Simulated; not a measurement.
# Zone-centre vibrations of Bi

A single layer of Bi with a hexagonal cell, 1.7 Å from its lowest to its highest nuclei, a = 4.340 Å in the plane. Zone-centre modes computed with PBE by linear response (a plane-wave cutoff of 420 eV and 9 × 9 × 1 k-points). Each line is drawn with a width of 4 cm⁻¹, chosen for the plot; the lines are those of transverse modes.

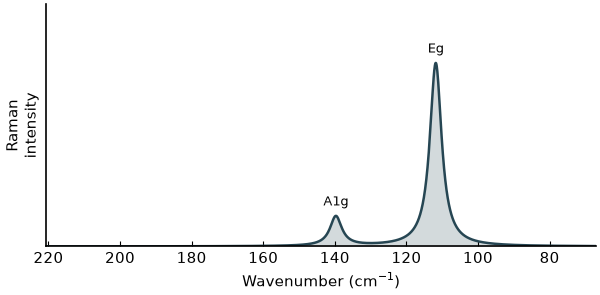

The primitive cell has two atoms, so there are 3 optical modes at the zone centre; they fall on two frequencies. The strongest Raman line is the Eg one at 111.8 cm⁻¹. The crystal has a centre of inversion, so no mode shows in both spectra.

The run (DFPT phonons and Raman tensors, PBE, Bi, 2 atoms, k-mesh 9×9×1, cutoff 420 eV) took 4.8 min on 8 threads of Arm Neoverse V1, shared host.
